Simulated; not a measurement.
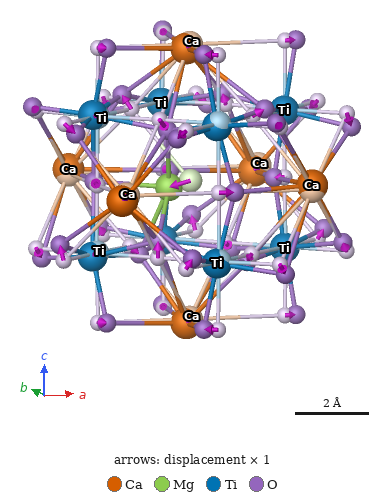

A relaxation of a defect cell of composition Ca6MgTi8O24. The starting structure is drawn faded, the final one solid; purple arrows show the displacements, at their true length.

Style: ball-and-stick. Shown: the atoms within 5.0 Å of the atom that moves most (axes of the conventional cell (2 times the calculation's cell)), slightly off an axis. Lengths and directions refer to the drawn axes.

Method: DFT, PBEsol, PAW, plane waves. Settings: plane-wave cutoff 420 eV; k-point mesh 1 × 1 × 1; mesh shifted by (0.25, 0.25, 0.25); collinear spin; atoms relaxed in a fixed cell; force threshold 0.03 eV/Å; at most 80 steps.

Describe the change and its energy.

After 13 geometry steps the energy has fallen by 3.328 eV per cell of the calculation. Largest force component: 1.7 eV/Å at the start, 0.023 eV/Å at the end. The largest move is that of the Mg atom, 0.63 Å roughly along [−2 0 −1]. Largest moves by element: Mg 0.63 Å, O 0.60 Å, Ca 0.26 Å, Ti 0.15 Å. The lattice vectors keep their values. Some distances before and after: Mg–O 2.701 → 2.101 Å, Mg–O 2.732 → 2.132 Å, Ca–O 2.669 → 3.254 Å, Ca–O 2.702 → 3.286 Å. New bonds form: Mg–O (2.70 → 2.10 Å), Mg–O (2.70 → 2.11 Å), Mg–O (2.73 → 2.13 Å). Bond angles that change, for instance: Ti–O–Ti 179.5° → 145.2°, Ti–O–Ti 178.3° → 144.7°, Ti–O–Ti 179.1° → 149.1°.

Limits of the set-up: the periodic images lie only 7.7 Å apart, so the values are limited by the cell's size.

The PBEsol relaxation behind this (39 atoms in its input) took 1.9 min on 7 threads of Arm Neoverse V2. Launch command: `dft run in.yaml --threads 7 --pin off --max-ram 13300MiB --runs-dir r --events-out ev --progress --plain`. The host was shared with other jobs. The program was a development build.
